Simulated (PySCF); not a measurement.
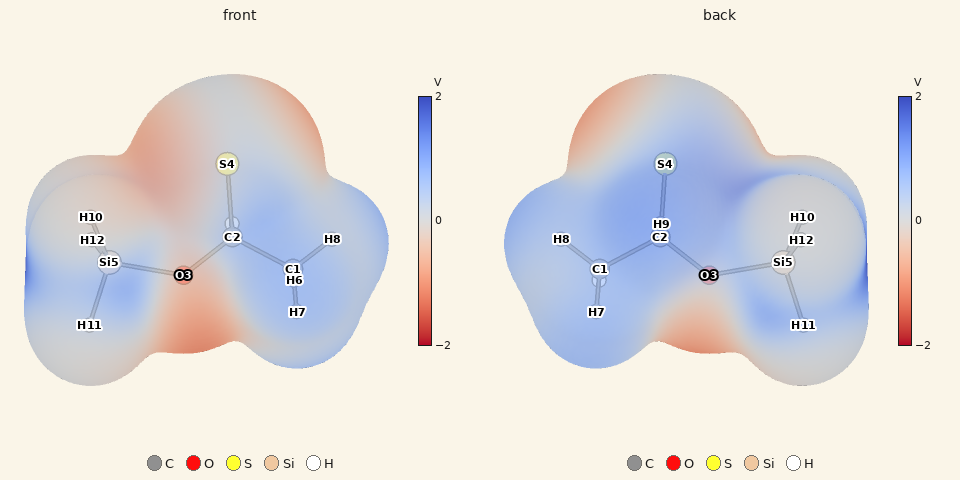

Figure 1: C2H7OSSi (doublet). The molecular electrostatic potential painted on the density surface at 0.002 e/bohr³, seen from the front and from behind; red is negative and blue positive.

Geometry: GFN2-xTB.

The calculation used UKS B3LYP, pcH-1 on C H O S Si, non-relativistic, mean-field spin-orbit, GIAO (PySCF).

```xyz
12

C    -1.8190   -0.1143   -0.6029
C    -0.6136    0.2402    0.2597
O     0.5061   -0.4038   -0.1997
S    -0.4075    2.0450    0.3179
Si    2.0663   -0.2821    0.2562
H    -1.6403    0.2027   -1.6277
H    -1.9626   -1.1925   -0.5882
H    -2.7111    0.3769   -0.2238
H    -0.8036   -0.0359    1.3089
H     2.6089    1.0414   -0.0412
H     2.5914   -1.3461   -0.5811
H     2.1863   -0.5322    1.6958
```

Describe the electrostatic potential map.

Answer. The most negative region (about −1.1 V) lies over O3, the most positive (about +1.7 V) over Si5. O3 is a likely acceptor of a hydrogen bond.

Time and hardware: the PySCF run behind this (12 atoms in its input) took 40 s of wall time on one thread of Arm Neoverse V1, with a peak memory of 0.74 GiB. The host was shared, so the time is rough.
